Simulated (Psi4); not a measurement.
**Run report: AlNH3O, single-point calculation (part 1 of 2)**

System: AlNH3O, multiplicity 2.
Method: LCCD/DZP, UHF (Psi4 1.11).

The geometry comes from this level: PBE0-D4/def2-TZVP.

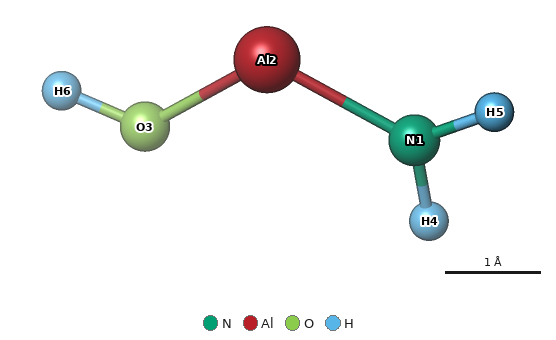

**Figure 1.** The structure (ball-and-stick view, seen at a tilt; atoms are numbered from 1 in the order of the input). Sticks mark near contacts. Bond lengths as drawn: Al–N 1.77 Å, Al–O 1.71 Å, H–N 1.01 Å and H–O 0.96 Å.

Summary:

| quantity | value |
| --- | --- |
| outcome | converged |
| total energy | −373.491770 hartree |
| SCF energy | −373.066299 hartree |
| MP2 energy | −373.469598 hartree |
| correlation energy | −0.425471 hartree |
| basis functions | 71 |
| ⟨S²⟩ | 0.753 |
| hardware | 1 thread of Intel Xeon @ 2.90GHz (Ice Lake), 128 GiB of memory available, shared host |
| wall time | 11 s |
| peak memory | 0.37 GiB |

The input (calc.inp):
```
memory 1.6 GB

molecule mol {
  0 2
  N     -0.923900     0.240200    -0.760800
  Al     0.595200     0.601300     0.070700
  O      1.194100    -0.618500     1.101200
  H     -1.434300    -0.623600    -0.657200
  H     -1.394700     0.861600    -1.396800
  H      2.005700    -0.525100     1.596800
  symmetry c1
  no_reorient
  no_com
}

set globals {
  basis       DZP
  reference   uhf
  freeze_core true
  cc_type     conv
}

e_tot, wfn = energy("lccd", return_wfn=True)
print_variables()
```

Launch command:
```bash
psi4 -i calc.inp -o calc.out -n 1
```

Output:
```
Psi4 1.11 release

   => Loading Basis Set <=

    Name: DZP
    Role: ORBITAL
    Keyword: BASIS

         ---------------------------------------------------------
                                   SCF
                              UHF Reference
                        1 Threads,   1525 MiB Core
         ---------------------------------------------------------

  ==> Geometry <==

    Molecular point group: c1
    Full point group: C1

    Geometry (in Angstrom), charge = 0, multiplicity = 2:

       Center              X                  Y                   Z               Mass
    ------------   -----------------  -----------------  -----------------  -----------------
         N           -0.923900000000     0.240200000000    -0.760800000000    14.003074004430
         AL           0.595200000000     0.601300000000     0.070700000000    26.981538530000
         O            1.194100000000    -0.618500000000     1.101200000000    15.994914619570
         H           -1.434300000000    -0.623600000000    -0.657200000000     1.007825032230
         H           -1.394700000000     0.861600000000    -1.396800000000     1.007825032230
         H            2.005700000000    -0.525100000000     1.596800000000     1.007825032230

  Running in c1 symmetry.

  Rotational constants: A =      0.92031  B =      0.19878  C =      0.16350 [cm^-1]
  Rotational constants: A =  27590.28124  B =   5959.33785  C =   4901.55336 [MHz]
  Nuclear repulsion =   93.731213434316217

  Charge       = 0
  Multiplicity = 2
  Electrons    = 31
  Nalpha       = 16
  Nbeta        = 15

  ==> Algorithm <==

  SCF Algorithm Type is PK.
  DIIS enabled.
  MOM disabled.
  Fractional occupation disabled.
  Guess Type is SAD.
  Energy threshold   = 1.00e-08
  Density threshold  = 1.00e-08
  Integral threshold = 1.00e-12

  ==> Primary Basis <==

  Basis Set: DZP
    Blend: DZP
    Number of shells: 34
    Number of basis functions: 71
    Number of Cartesian functions: 71
    Spherical Harmonics?: false
    Max angular momentum: 2

  ==> Integral Setup <==

  Using in-core PK algorithm.
   Calculation information:
      Number of atoms:                   6
      Number of AO shells:              34
      Number of primitives:             66
      Number of atomic orbitals:        71
      Number of basis functions:        71

      Integral cutoff                 1.00e-12
      Number of threads:                 1

  Performing in-core PK
  Using 6535692 doubles for integral storage.
  We computed 154339 shell quartets total.
  Whereas there are 177310 unique shell quartets.

  ==> DiskJK: Disk-Based J/K Matrices <==

    J tasked:                  Yes
    K tasked:                  Yes
    wK tasked:                  No
    Memory [MiB]:             1144
    Schwarz Cutoff:          1E-12

  Minimum eigenvalue in the overlap matrix is 5.1584490954E-03.
  Reciprocal condition number of the overlap matrix is 8.6676297274E-04.
    Using symmetric orthogonalization.

  ==> Pre-Iterations <==

  SCF Guess: Superposition of Atomic Densities via on-the-fly atomic UHF (no occupation information).

   -------------------------
    Irrep   Nso     Nmo
   -------------------------
     A         71      71
   -------------------------
    Total      71      71
   -------------------------

  ==> Iterations <==

                        Total Energy        Delta E     RMS |[F,P]|

   @UHF iter SAD:  -371.94892313874055   -3.71949e+02   0.00000e+00
   @UHF iter   1:  -372.87139937834934   -9.22476e-01   9.25932e-03 ADIIS/DIIS
   @UHF iter   2:  -372.99132407392284   -1.19925e-01   6.13207e-03 ADIIS/DIIS
   @UHF iter   3:  -373.06486132847931   -7.35373e-02   5.54835e-04 ADIIS/DIIS
   @UHF iter   4:  -373.06611364413470   -1.25232e-03   1.94430e-04 ADIIS/DIIS
   @UHF iter   5:  -373.06627386321679   -1.60219e-04   6.65514e-05 DIIS
   @UHF iter   6:  -373.06629483368067   -2.09705e-05   2.00914e-05 DIIS
   @UHF iter   7:  -373.06629868351172   -3.84983e-06   7.34287e-06 DIIS
   @UHF iter   8:  -373.06629926962660   -5.86115e-07   3.33109e-06 DIIS
   @UHF iter   9:  -373.06629939226707   -1.22640e-07   1.49171e-06 DIIS
   @UHF iter  10:  -373.06629942150238   -2.92353e-08   5.21269e-07 DIIS
   @UHF iter  11:  -373.06629942526797   -3.76559e-09   2.13136e-07 DIIS
   @UHF iter  12:  -373.06629942590445   -6.36476e-10   6.74354e-08 DIIS
   @UHF iter  13:  -373.06629942595725   -5.28075e-11   2.50101e-08 DIIS
   @UHF iter  14:  -373.06629942596300   -5.74119e-12   1.26567e-08 DIIS
   @UHF iter  15:  -373.06629942596487   -1.87583e-12   6.00812e-09 DIIS
  Energy and wave function converged.

  ==> Post-Iterations <==

   @Spin Contamination Metric:   2.616207675E-03
   @S^2 Expected:                7.500000000E-01
   @S^2 Observed:                7.526162077E-01
   @S   Expected:                5.000000000E-01
   @S   Observed:                5.000000000E-01

    Orbital Energies [Eh]
    ---------------------

    Alpha Occupied:

       1A    -58.467583     2A    -20.522529     3A    -15.518427
       4A     -4.884768     5A     -3.200424     6A     -3.195861
       7A     -3.194829     8A     -1.294086     9A     -1.099700
      10A     -0.673572    11A     -0.630929    12A     -0.570790
      13A     -0.526476    14A     -0.485823    15A     -0.389111
      16A     -0.306791

    Alpha Virtual:

      17A      0.094826    18A      0.153664    19A      0.186471
      20A      0.286751    21A      0.328018    22A      0.336841
      23A      0.376812    24A      0.547017    25A      0.609665
      26A      0.628067    27A      0.638300    28A      0.686698
      29A      0.691974    30A      0.733881    31A      0.778843
      32A      0.850706    33A      0.963667    34A      0.979111
      35A      1.034644    36A      1.085718    37A      1.120986
      38A      1.167002    39A      1.217322    40A      1.247808
      41A      1.297764    42A      1.351892    43A      1.703496
      44A      1.899454    45A      2.005764    46A      2.033163
      47A      2.062197    48A      2.197190    49A      2.312901
      50A      2.345212    51A      2.482573    52A      2.600230
      53A      2.676258    54A      2.711603    55A      2.744034
      56A      2.817288    57A      2.900096    58A      3.033248
      59A      3.158812    60A      3.557640    61A      3.650535
      62A      3.707632    63A      4.289546    64A      4.333218
      65A      5.331144    66A      5.561483    67A      5.823644
      68A      8.012728    69A     35.781483    70A     45.415674
      71A    128.426765

    Beta Occupied:

       1A    -58.462154     2A    -20.519030     3A    -15.515753
       4A     -4.875314     5A     -3.191767     6A     -3.191572
       7A     -3.185984     8A     -1.283438     9A     -1.093877
      10A     -0.667561    11A     -0.625975    12A     -0.550754
      13A     -0.499618    14A     -0.484345    15A     -0.390391

    Beta Virtual:

      16A      0.053513    17A      0.139560    18A      0.188403
      19A      0.201340    20A      0.296538    21A      0.333365
      22A      0.344967    23A      0.426871    24A      0.570393
      25A      0.620154    26A      0.653718    27A      0.678929
      28A      0.716936    29A      0.720195    30A      0.747279
      31A      0.785132    32A      0.858217    33A      0.974954
      34A      0.981927    35A      1.050313    36A      1.089175
      37A      1.129774    38A      1.169936    39A      1.218651
      40A      1.259699    41A      1.304034    42A      1.355095
      43A      1.703511    44A      1.899887    45A      2.009103
      46A      2.051322    47A      2.065692    48A      2.200622
      49A      2.314040    50A      2.351065    51A      2.484637
      52A      2.604351    53A      2.678648    54A      2.712822
      55A      2.749131    56A      2.818403    57A      2.900383
      58A      3.037570    59A      3.161939    60A      3.558789
      61A      3.652147    62A      3.709069    63A      4.294172
      64A      4.336865    65A      5.336368    66A      5.575397
      67A      5.826509    68A      8.020972    69A     35.783519
      70A     45.417796    71A    128.431573

    Final Occupation by Irrep:
              A
    DOCC [    15 ]
    SOCC [     1 ]
    NA   [    16 ]
    NB   [    15 ]

  @UHF Final Energy:  -373.06629942596487

   => Energetics <=

    Nuclear Repulsion Energy =             93.7312134343162171
    One-Electron Energy =                -704.0957932393636156
    Two-Electron Energy =                 237.2982803790824562
    Total Energy =                       -373.0662994259648713

  UHF NO Occupations:
  HONO-2 :   14  A 1.9994705
  HONO-1 :   15  A 1.9994531
  HONO-0 :   16  A 1.0000000
  LUNO+0 :   17  A 0.0005469
  LUNO+1 :   18  A 0.0005295
  LUNO+2 :   19  A 0.0001865
  LUNO+3 :   20  A 0.0000140

Computation Completed

Properties will be evaluated at   0.000000,   0.000000,   0.000000 [a0]

Properties computed using the SCF density matrix

 Multipole Moments:

 ------------------------------------------------------------------------------------
     Multipole            Electronic (a.u.)      Nuclear  (a.u.)        Total (a.u.)
 ------------------------------------------------------------------------------------

 L = 1.  Multiply by 2.5417464519 to convert [e a0] to [Debye]
 Dipole X            :        -18.7119122           18.8968833            0.1849711
 Dipole Y            :         -7.5607366            8.0562804            0.4955438
 Dipole Z            :         -7.5883949            7.4566703           -0.1317246
 Magnitude           :                                                    0.5450957

 ------------------------------------------------------------------------------------

	total time  =          1 seconds =       0.02 minutes
 MINTS: Wrapper to libmints.

   Calculation information:
      Number of threads:                 1
      Number of atoms:                   6
      Number of AO shells:              34
      Number of SO shells:              34
      Number of primitives:             66
      Number of atomic orbitals:        71
      Number of basis functions:        71

      Number of irreps:                  1
      Integral cutoff                 1.00e-12
      Number of functions per irrep: [  71 ]

 OEINTS: Overlap, kinetic, potential, dipole, and quadrupole integrals
         stored in file 35.

      Computing two-electron integrals...done
      Computed 2927533 non-zero two-electron integrals.
        Stored in file 33.
```
